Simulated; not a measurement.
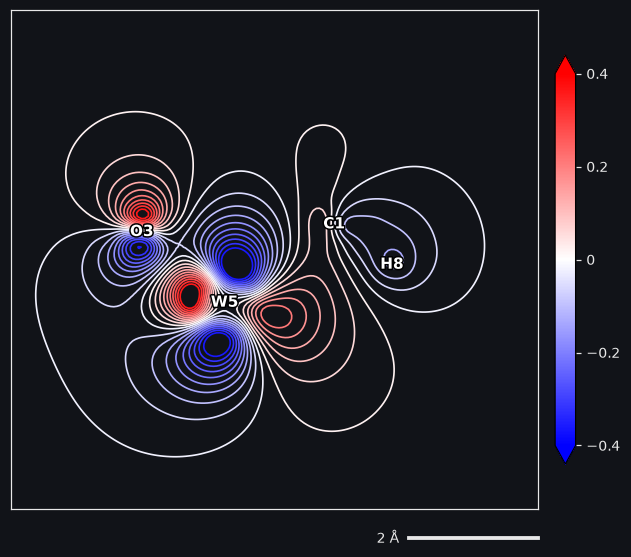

Figure. CH3FO2W (SMILES [CH3][W](=[O])(=[O])[F]). The LUMO on the plane of atoms C1, W5 and O3 (values in Å⁻³ᐟ²; the overall sign is arbitrary).

Geometry: PBE0-D4/def2-SVP; core potentials replace the inner electrons of W.

Computed with isolated molecule in a Gaussian basis; Kohn-Sham density functional theory, functional PBE0.

| atom | x (Å) | y (Å) | z (Å) |
| --- | --- | --- | --- |
| C | -0.9302 | -0.2221 | 0.5158 |
| F | 1.3411 | 2.0409 | -0.1668 |
| O | 2.0136 | -0.7860 | 0.5844 |
| O | 0.8697 | -0.3802 | -1.8767 |
| W | 0.9554 | 0.2148 | -0.2886 |
| H | -0.9534 | 0.0687 | 1.5796 |
| H | -1.1526 | -1.2979 | 0.4419 |
| H | -1.7051 | 0.3351 | -0.0374 |

Q: What is the character of this orbital?

A: By Hirshfeld shares it lies mainly on W5 (about 65 %), F2 (about 10 %), O4 (about 10 %), O3 (about 10 %) and C1 (about 5 %). Its energy is −2.52 eV.

Run time: the run behind this (8 atoms in its input) took 6.9 s of wall time on 2 threads of Arm Neoverse V2. The host was shared, so the time is rough. The program was a development build.
